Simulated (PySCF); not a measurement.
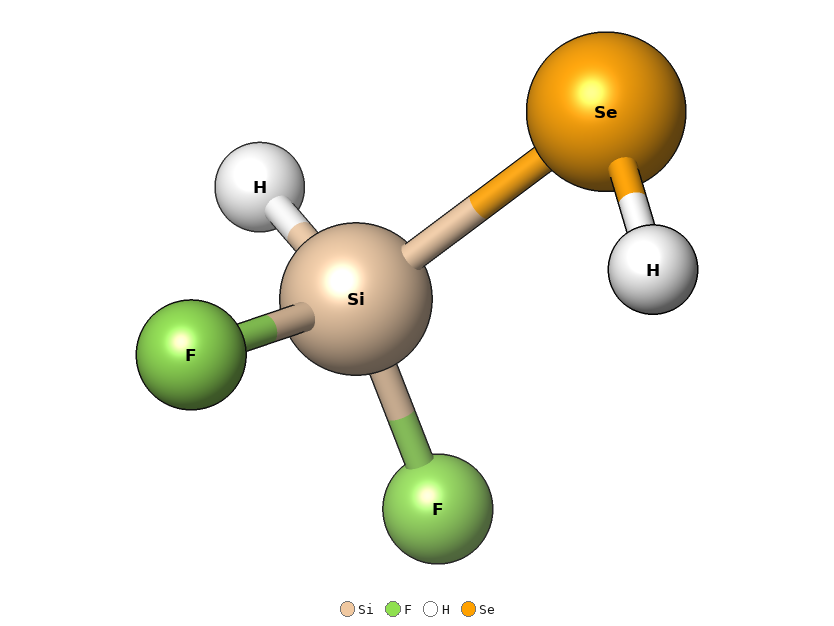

Computed geometry: PBE0-D4/def2-TZVP optimisation. No frequency run is at hand to confirm it as a minimum. Level of theory: RHF-CCSD(T), frozen core/def2-TZVPP, density fitting (PySCF 2.14.0).

What is the T1 diagnostic?

0.011.

Timing: the CCSD(T)/def2-TZVPP run behind this (6 atoms in its input) took 8.4 min of wall time on 4 threads of Intel Xeon at 2.5 GHz. The host was shared with other jobs.
